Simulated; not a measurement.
# K on Ni(100): change of the work function, part 3 of 5

How does one ordered layer of K (hollow site) change the work function of Ni(100), and what dipole does each adsorbate carry?

Plane-wave DFT, PBE, built-in PAW.

So far, work function, upper face (eV): step 2 (the clean slab) 4.88.

**3. The covered slab (continued)**

Site moment by atom:

| atom | site moment (μB) |
| --- | --- |
| Ni1 | 0.764 |
| Ni2 | 0.693 |
| Ni3 | 0.688 |
| Ni4 | 0.685 |
| Ni5 | 0.766 |
| Ni6 | 0.693 |
| Ni7 | 0.679 |
| Ni8 | 0.685 |
| Ni9 | 0.766 |
| Ni10 | 0.693 |
| Ni11 | 0.679 |
| Ni12 | 0.685 |
| Ni13 | 0.764 |
| Ni14 | 0.693 |
| Ni15 | 0.679 |
| Ni16 | 0.685 |
| K17 | -0.010 |

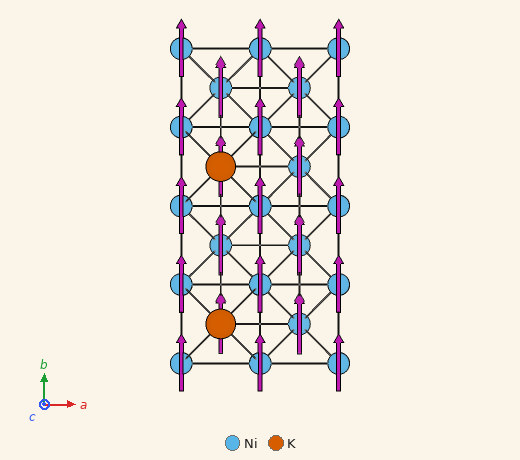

Site moment as arrows, the longest 0.766 μB. Up and down stand for the sign. Arrows give size and sign along the axis of quantisation, drawn up and down the page. 1×2×1 cells are drawn. Some periodic images of atoms are drawn too.

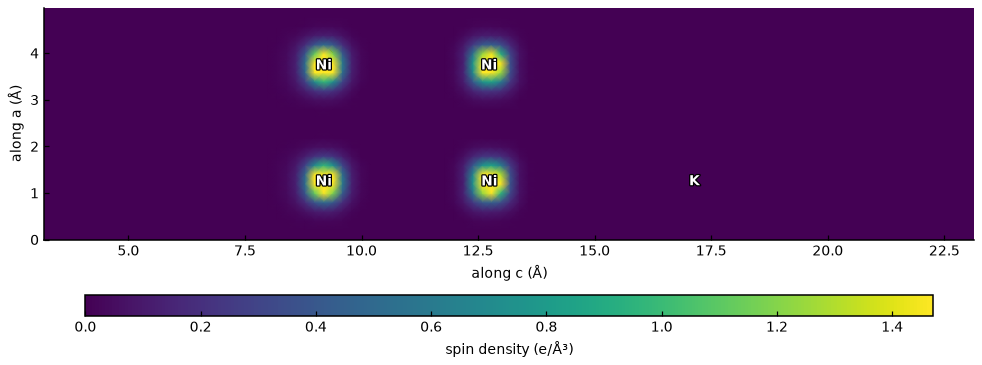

Spin density in the ca plane at fractional y = 0.250, with atoms of Ni and K within 0.2 Å of it. The far vacuum is left out of the map.

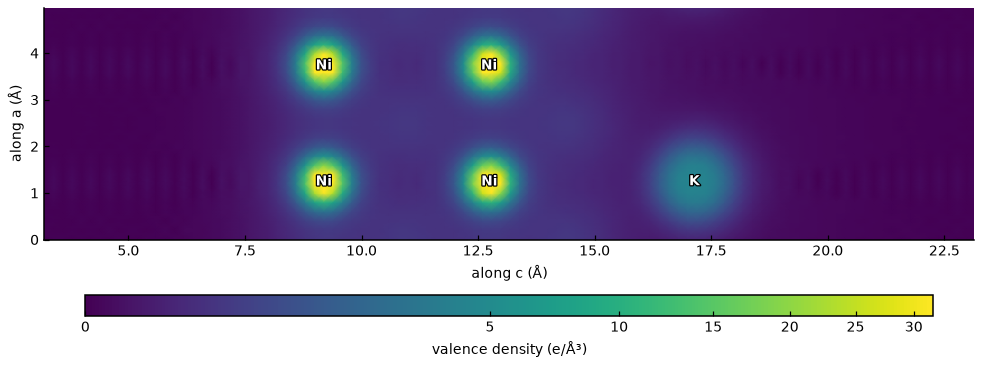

Valence density in the ca plane at fractional y = 0.250, with atoms of Ni and K within 0.2 Å of it. It is the smooth field of the valence electrons, not physical close to the nuclei. The colour scale is stretched toward low values. The far vacuum is left out of the map.

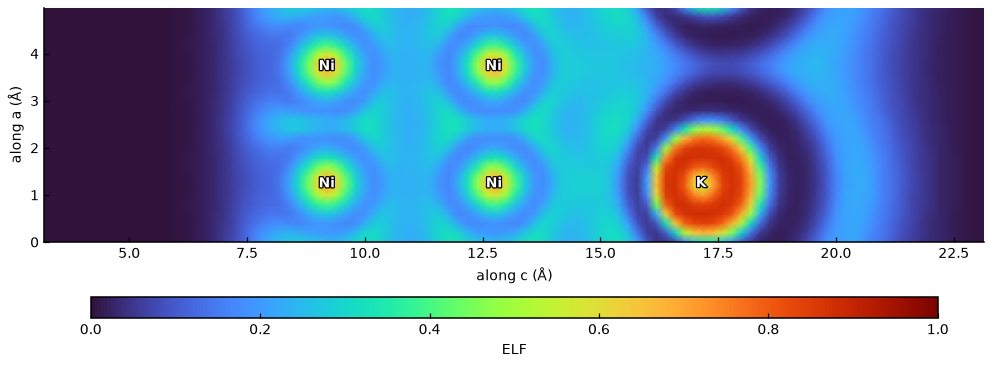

ELF in the ca plane at fractional y = 0.250, with atoms of Ni and K within 0.2 Å of it. It is the smooth field of the valence electrons, not physical close to the nuclei. The far vacuum is left out of the map.

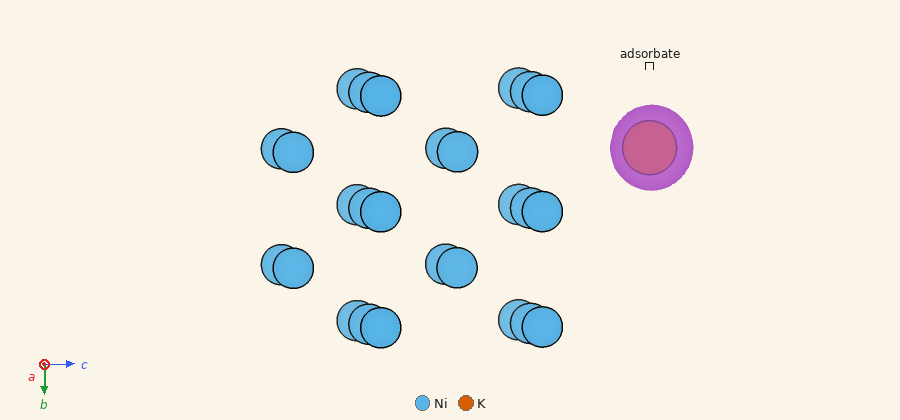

Surface of ELF = 0.8.

The relaxation took 4 steps and lowered the energy by 0.054 eV; the largest force on the free atoms ends at 0.011 eV/Å.

By hand: a sheet of dipoles makes a step −p/(ε₀A) in the electron's potential. With e/ε₀ = 180.95 V·Å, p = 0.4190 e·Å and A = 24.78 Å², that is −180.95 × (0.4190) / 24.78 = -3.060 eV, and the two vacuum levels of the run differ by -3.060 eV.

The covered face has 1.84 eV, -3.04 eV against the clean one; the bare back face has moved by +0.02 eV, a measure of how thin the slab is.

**4. Work function against coverage**

This step: plane-wave DFT, PBE, built-in PAW; work function against coverage.

The runs are now put side by side.

This step gave:

* work function of the clean face: 4.883 eV
* largest change of the work function: -3.043 eV

Work function of the covered face against coverage:

| coverage (adsorbates/nm²) | work function of the covered face (eV) |
| --- | --- |
| 0.00 | 4.88 |
| 4.04 | 1.84 |

The dipole per adsorbate comes from the change of the cell's dipole. Coverage, by row:

| coverage (1/nm²) | coverage (ML) | work function (eV) | change (eV) | dipole per adsorbate, positive end outwards (debye) | mean height of the added atoms over the highest substrate atom (Å) |
| --- | --- | --- | --- | --- | --- |
| 4.035 | 0.25 | 1.84 | -3.043 | 2.013 | 2.696 |

**5. The slab at 0.25 ML, atoms frozen**

This step: plane-wave DFT, PBE, built-in PAW.

To see where the charge goes, the covered slab, the bare substrate and the adsorbate layer are each run at the same frozen positions and on the same grid.

Input file input.yaml:

```yaml
crystal:
  lattice:
    - [4.9780317396, 0.0, 0.0]
    - [0.0, 4.9780317396, 0.0]
    - [0.0, 0.0, 26.183726464]
  atoms:
    - { symbol: Ni, position: [0.25, 0.25, 0.3437249473], spin: 0.7 }
    - { symbol: Ni, position: [0.0, 0.0, 0.4109422704], spin: 0.7 }
    - { symbol: Ni, position: [0.25, 0.25, 0.4792766919], spin: 0.7 }
    - { symbol: Ni, position: [-0.0011038474, -0.0011038474, 0.5441004409], spin: 0.7 }
    - { symbol: Ni, position: [0.25, 0.75, 0.3437249473], spin: 0.7 }
    - { symbol: Ni, position: [0.0, 0.5, 0.4109422704], spin: 0.7 }
    - { symbol: Ni, position: [0.25, 0.75, 0.4790590255], spin: 0.7 }
    - { symbol: Ni, position: [-0.0011038474, 0.5011038474, 0.5441004409], spin: 0.7 }
    - { symbol: Ni, position: [0.75, 0.25, 0.3437249473], spin: 0.7 }
    - { symbol: Ni, position: [0.5, 0.0, 0.4109422704], spin: 0.7 }
    - { symbol: Ni, position: [0.75, 0.25, 0.4790590255], spin: 0.7 }
    - { symbol: Ni, position: [0.5011038474, -0.0011038474, 0.5441004409], spin: 0.7 }
    - { symbol: Ni, position: [0.75, 0.75, 0.3437249473], spin: 0.7 }
    - { symbol: Ni, position: [0.5, 0.5, 0.4109422704], spin: 0.7 }
    - { symbol: Ni, position: [0.75, 0.75, 0.4786734365], spin: 0.7 }
    - { symbol: Ni, position: [0.5011038474, 0.5011038474, 0.5441004409], spin: 0.7 }
    - { symbol: K, position: [0.25, 0.25, 0.6470750913] }
magnetization:
  spin_polarized: true
kpoints:
  mp_grid: { grid: [6, 6, 1] }
hamiltonian:
  xc: pbe
scf:
  occupations: { method: fermi_dirac, width: 0.1 }
  convergence: { dr2_threshold: 1.0e-08 }
efield:
  axis: 3
  dipole_correction: true
  ramp_position: 0.97
  ramp_width: 0.06
output:
  write_potential: true
  write_density: true
  volumetric_format: npy
```

On the command line:

```console
$ dft run input.yaml --threads 4 --pin off --max-ram 12288MiB --backend cpu --events-out ev --progress --plain --runs-dir out
```

Numbers of over 12 decimals in the logs are rounded to 6 here.

The log of the run:

```text
[...]
Crystal: 17 atoms, lattice volume = 648.854 Å³
Basis set: ecut = 420 eV, 12731 PW (Γ)
Bands: 185, of which v1, the nominal top of the filled ones, is band 149 counted from 1 (148 counted from 0)
Symmetry: 8 space group operations
k-points: 10 of 36
[...]
Starting moments: Σ|m| = 11.2 μB on 16 of 17 sites
[...]
SCF iter   1: F=—  HF=-94953.116062 eV  |F-HF|=—  |Δ(HF+E_count)|=         —  Δρ=2.62e-2 (↑2.06e-2 ↓2.62e-2)  dr2=2.13e1  dr2_m=2.40e0  M=13.146 μB ∫|m|=13.767 μB  β_m=1.00  ethr=3.10e-3  p=-0.000 e·Å  D=-9.64e-7 V/Å  ΔV_dip=0.00 eV  dr2_dipole=6.33e-1  V_vac-E_F(+/−)=7.04/7.04 eV  ⟨swp⟩=10.7  Hψ=19369  notcnv=0  defer=223
[...]
SCF iter  19: F=-94967.816281 eV  HF=-94967.816281 eV  |F-HF|=6.96e-9  |Δ(HF+E_count)|=   1.06e-9  Δρ=7.16e-7 (↑1.67e-7 ↓7.16e-7)  dr2=7.31e-9  dr2_m=5.61e-10  M=10.634 μB ∫|m|=12.183 μB  ethr=1.17e-12  p=0.419 e·Å  D=1.17e-1 V/Å  ΔV_dip=-3.06 eV  dr2_dipole=3.17e-10  V_vac-E_F(+/−)=1.84/4.90 eV  ⟨swp⟩=14.8  Hψ=17562  notcnv=0
SCF 1 converged in 19 iterations: F = -94967.816281 eV  dr2 = 7.31e-9
[...]
SCF converged after 19 iterations
Magnetization: 10.6345 μB (153.8172 up, 143.1828 down)
Absolute magnetization: 12.1947 μB (∫|ρ↑−ρ↓|, with the PAW one-centre terms)
[...]
Per-site moments (μB) at R_I (Å): [(0.764227, 1.026719), (0.692898, 1.026719), (0.687826, 1.010914), (0.685163, 1.010243), (0.765925, 1.026719), (0.692898, 1.026719), (0.679115, 1.010243), (0.685163, 1.010243), (0.765925, 1.026719), (0.692898, 1.026719), (0.679115, 1.010243), (0.685163, 1.010243), (0.764331, 1.026719), (0.692898, 1.026719), (0.679012, 1.010844), (0.685163, 1.010243), (-0.00957156, 1.329942)]
Free energy (F): -94967.816281 eV
[...]
Internal energy: -94966.862474 eV  (E = F + TS)
E sigma→0 (E₀):  -94967.339378 eV
Entropy (-TS):   -0.953808 eV (-56.106 meV/atom)
Fermi energy:    2.951674 eV
Dipole field:    D = 0.116796 V/Å  (p = 0.418805 e·Å, saw-weighted, corrected)
Work function:   Φ+ = 1.8417 eV   Φ− = 4.8999 eV
[...]
--- Band table (eV; the first three rows and the last of 20) ---
  k-point 0 ↑: bands = [... 145 lower, 2.4001, 2.4050, 2.4050, 2.4844, 2.5142, 2.7548, 2.7751, 3.2409, ... 32 higher]
  k-point 1 ↑: bands = [... 145 lower, 2.3611, 2.3727, 2.3957, 2.4141, 2.4330, 2.6146, 2.6367, 2.7413, ... 32 higher]
  k-point 2 ↑: bands = [... 145 lower, 2.2831, 2.3378, 2.3403, 2.3407, 2.3833, 2.4293, 2.4314, 2.4537, ... 32 higher]
  k-point 9 ↓: bands = [... 145 lower, 2.7729, 2.7770, 2.7801, 3.2303, 3.2303, 3.2316, 3.2364, 3.3346, ... 32 higher]
```

It took 3.4 min on 4 threads of Arm Neoverse V1, shared host; peak memory 3.8 GiB; 13 min of CPU time.

In the SCF lines HF is the Harris–Foulkes energy and dr2 the Hartree energy of the density residual, in eV; the loop may stop once dr2 is under the threshold and the program's other checks hold. Hψ counts applications of the Hamiltonian.

This step gave:

* energy at zero smearing: -94967.3394 eV
* work function, upper face: 1.842 eV
* dipole along the normal: 0.4188 e·Å
* step between the vacuum levels: -3.058 eV

The work function of the upper face is 1.84 eV.

**6. The substrate of the 0.25 ML cell alone**

System of this step: K/Ni(100), substrate alone, atoms held. The cell holds 16 atoms: 16 Ni. Cell: a = 4.978 Å, b = 4.978 Å, c = 26.184 Å, α = 90.0°, β = 90.0°, γ = 90.0°. Vacuum lies along c.

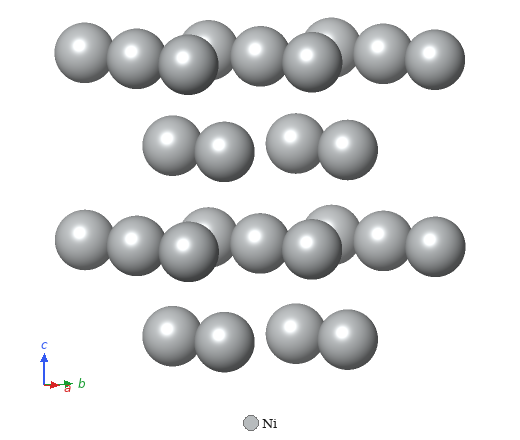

The cell of this step (nickel light grey). Some periodic images of atoms are drawn too.

The second part, atoms unmoved.

input.yaml, the sections that differ from step 5:

```yaml
crystal:
  lattice:
    - [4.9780317396, 0.0, 0.0]
    - [0.0, 4.9780317396, 0.0]
    - [0.0, 0.0, 26.183726464]
  atoms:
    - { symbol: Ni, position: [0.25, 0.25, 0.3437249473], spin: 0.76 }
    - { symbol: Ni, position: [0.0, 0.0, 0.4109422704], spin: 0.69 }
    - { symbol: Ni, position: [0.25, 0.25, 0.4792766919], spin: 0.69 }
    - { symbol: Ni, position: [-0.0011038474, -0.0011038474, 0.5441004409], spin: 0.69 }
    - { symbol: Ni, position: [0.25, 0.75, 0.3437249473], spin: 0.77 }
    - { symbol: Ni, position: [0.0, 0.5, 0.4109422704], spin: 0.69 }
    - { symbol: Ni, position: [0.25, 0.75, 0.4790590255], spin: 0.68 }
    - { symbol: Ni, position: [-0.0011038474, 0.5011038474, 0.5441004409], spin: 0.69 }
    - { symbol: Ni, position: [0.75, 0.25, 0.3437249473], spin: 0.77 }
    - { symbol: Ni, position: [0.5, 0.0, 0.4109422704], spin: 0.69 }
    - { symbol: Ni, position: [0.75, 0.25, 0.4790590255], spin: 0.68 }
    - { symbol: Ni, position: [0.5011038474, -0.0011038474, 0.5441004409], spin: 0.69 }
    - { symbol: Ni, position: [0.75, 0.75, 0.3437249473], spin: 0.76 }
    - { symbol: Ni, position: [0.5, 0.5, 0.4109422704], spin: 0.69 }
    - { symbol: Ni, position: [0.75, 0.75, 0.4786734365], spin: 0.68 }
    - { symbol: Ni, position: [0.5011038474, 0.5011038474, 0.5441004409], spin: 0.69 }
# magnetization, kpoints, hamiltonian, scf, efield, output: as in step 5
```

The log of the run:

```text
[...]
Crystal: 16 atoms, lattice volume = 648.854 Å³
Basis set: ecut = 420 eV, 12731 PW (Γ)
Bands: 180, of which v1, the nominal top of the filled ones, is band 144 counted from 1 (143 counted from 0)
Symmetry: 8 space group operations
k-points: 10 of 36
[...]
Starting moments: Σ|m| = 11.31 μB on 16 of 16 sites
[...]
SCF iter   1: F=—  HF=-93413.810687 eV  |F-HF|=—  |Δ(HF+E_count)|=         —  Δρ=2.94e-2 (↑2.10e-2 ↓2.94e-2)  dr2=1.53e1  dr2_m=2.92e0  M=13.709 μB ∫|m|=14.312 μB  β_m=1.00  ethr=3.10e-3  p=-0.000 e·Å  D=-9.62e-7 V/Å  ΔV_dip=0.00 eV  dr2_dipole=4.87e-4  V_vac-E_F(+/−)=7.06/7.06 eV  ⟨swp⟩=11.9  Hψ=18608  notcnv=0  defer=130
[...]
SCF iter  19: F=-93429.004456 eV  HF=-93429.004456 eV  |F-HF|=4.82e-9  |Δ(HF+E_count)|=  7.13e-10  Δρ=5.04e-7 (↑1.04e-7 ↓5.04e-7)  dr2=4.46e-9  dr2_m=2.46e-10  M=10.999 μB ∫|m|=12.487 μB  ethr=1.00e-12  p=0.000 e·Å  D=5.07e-5 V/Å  ΔV_dip=-0.00 eV  dr2_dipole=6.36e-10  V_vac-E_F(+/−)=4.88/4.88 eV  ⟨swp⟩=15.6  Hψ=15231  notcnv=0
SCF 1 converged in 19 iterations: F = -93429.004456 eV  dr2 = 4.46e-9
[...]
SCF converged after 19 iterations
Magnetization: 10.9993 μB (149.4996 up, 138.5004 down)
Absolute magnetization: 12.4989 μB (∫|ρ↑−ρ↓|, with the PAW one-centre terms)
[...]
Per-site moments (μB) at R_I (Å): [(0.762518, 1.026719), (0.693468, 1.026719), (0.696219, 1.010914), (0.758883, 1.010243), (0.763061, 1.026719), (0.693468, 1.026719), (0.696389, 1.010243), (0.758883, 1.010243), (0.763061, 1.026719), (0.693468, 1.026719), (0.696389, 1.010243), (0.758883, 1.010243), (0.763399, 1.026719), (0.693468, 1.026719), (0.696426, 1.010844), (0.758883, 1.010243)]
Free energy (F): -93429.004456 eV
[...]
Internal energy: -93428.041542 eV  (E = F + TS)
E sigma→0 (E₀):  -93428.522999 eV
Entropy (-TS):   -0.962913 eV (-60.182 meV/atom)
Fermi energy:    1.361247 eV
Dipole field:    D = 0.000032 V/Å  (p = 0.000114 e·Å, saw-weighted, corrected)
Work function:   Φ+ = 4.8827 eV   Φ− = 4.8835 eV
[...]
--- Band table (eV; the first three rows and the last of 20) ---
  k-point 0 ↑: bands = [... 140 lower, 0.7861, 0.8050, 0.8050, 0.8822, 0.9186, 1.1366, 1.1659, 1.4717, ... 32 higher]
  k-point 1 ↑: bands = [... 140 lower, 0.7500, 0.7578, 0.7723, 0.8000, 0.8226, 0.8286, 1.0040, 1.0253, ... 32 higher]
  k-point 2 ↑: bands = [... 140 lower, 0.6748, 0.6881, 0.7386, 0.7387, 0.7396, 0.7806, 0.8256, 0.8366, ... 32 higher]
  k-point 9 ↓: bands = [... 140 lower, 1.1932, 1.1951, 1.1951, 1.1998, 1.6479, 1.6510, 1.6510, 1.6542, ... 32 higher]
```

Run time: 3.2 min. Hardware: 4 threads; peak memory 3.8 GiB.

Numbers from this step:

```yaml
energy_at_zero_smearing: -93428.5230 eV
total_moment: 11.00 μB
work_function_upper_face: 4.883 eV
dipole_along_the_normal: 1.14e-4 e·Å
```

Site moment by atom:

```
atom  site moment (μB)
 Ni1             0.763
 Ni2             0.693
 Ni3             0.696
 Ni4             0.759
 Ni5             0.763
 Ni6             0.693
 Ni7             0.696
 Ni8             0.759
 Ni9             0.763
Ni10             0.693
Ni11             0.696
Ni12             0.759
Ni13             0.763
Ni14             0.693
Ni15             0.696
Ni16             0.759
```

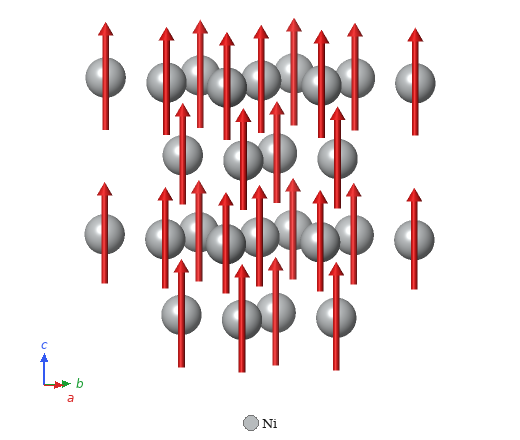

Site moment as arrows, the longest 0.763 μB. Up and down stand for the sign. Arrows give size and sign along the axis of quantisation, drawn up and down the page. Some periodic images of atoms are drawn too.

The work function of the upper face is 4.88 eV.

(Continued in part 4 of 5.)

[Logs are printed without paths, hosts, clocks, repeated set-up lines and the standing remarks that a program may print on its own settings, such as how far it seeks lower states.]

[Hosts, paths, dates, database ids (printed as entryN), source tags and the programs' standing remarks are cut or masked in the printed files.]

[Maps of the electrostatic potential energy from the program leave out the sawtooth potential of an applied field or a dipole correction, so their vacuum need not be flat; planar profiles and work functions include it.]
